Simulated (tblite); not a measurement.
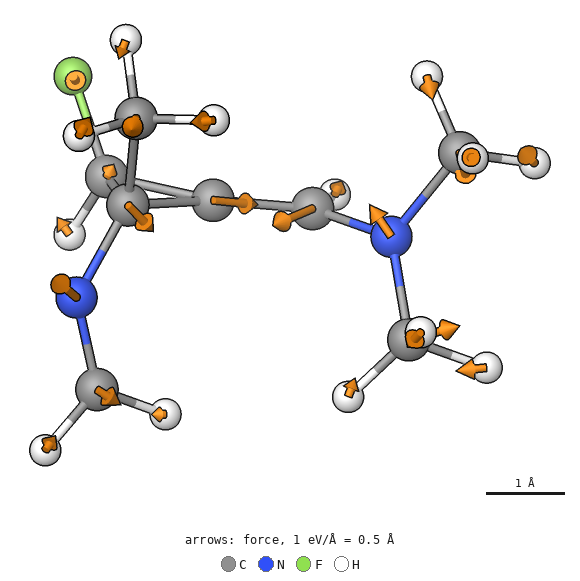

Starting geometry of C₈H₁₃FN₂ with the computed forces as orange arrows. Style: ball-and-stick. Shown at a tilt.

These are results of tblite, GFN2-xTB geometry optimisation, gas phase, not measurements. 

### What follows when this structure is relaxed?

It isn't relaxed: the largest force vector, on a C atom, is 1.91 eV/Å. The final displacements have little in common with the starting forces (cosine between the two patterns 0.18). An H atom moves most after the best rigid fit: 2.60 Å. Largest moves by element: H 2.60 Å, C 1.36 Å, N 0.48 Å, F 0.23 Å. Among the contacts that change: C–N 1.419 → 1.367 Å, C–H 1.127 → 1.090 Å, C–N 1.474 → 1.441 Å, C–C 1.473 → 1.453 Å. Bond angles that change, for instance: N–C–C 120.3° → 111.7°, C–N–C 131.1° → 122.5°, N–C–C 110.2° → 118.6°. Among other motions, torsion angles change about C–C by about 40°, C–N by about 25°. The energy falls by 29.1 kcal/mol in 155 geometry steps.

Run time: the GFN2-xTB geometry optimisation behind this (24 atoms in its input) took 0.97 s (wall time) on 2 threads of AMD EPYC 9R45, with a peak memory of 0.18 GiB. The host was shared, so the time is rough.
